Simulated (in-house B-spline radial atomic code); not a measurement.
The U⁸⁸⁺ ion in the configuration [He] 2s2. All numbers are computed, not measured: scalar-relativistic (spin-free one-electron X2C) B3LYP, spin-polarised, spherical fractional occupations, Fermi nucleus, basis-set limit (an in-house B-spline radial code). Radial functions and radii carry no picture-change correction.

```
Z = 92
electrons = 4.0
configuration = [He] 2s2
hamiltonian = x2c
method = b3lyp
spin_polarised = True
nucleus = fermi
rms_radius = 5.8571
mass_number = 238
atomic_mass = 238.050786936
speed_of_light = 137.035999084
```

Wanted: the number of electrons inside radius r (solid) and the radial density 4πr²ρ (dashed).

The count levels off at 4 electrons. Half of them lie within 0.0252 bohr, 90 % within 0.0728 bohr and 99 % within 0.111 bohr. The radial density has a minimum at 0.028 bohr, where the count stands at 2.1; this parts the shells that the density resolves.

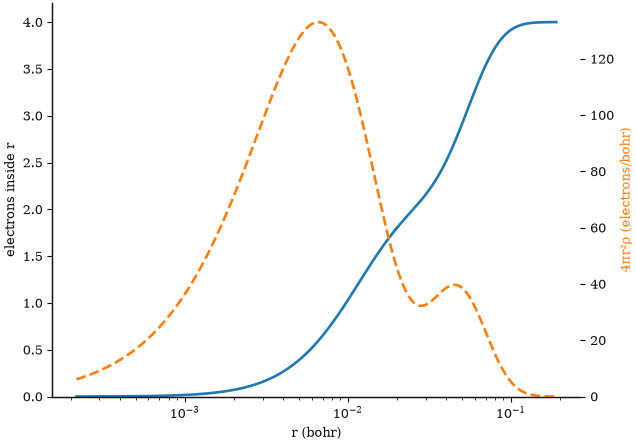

Time and hardware: the run behind this took 0.37 s of wall time on one thread (processor not recorded).
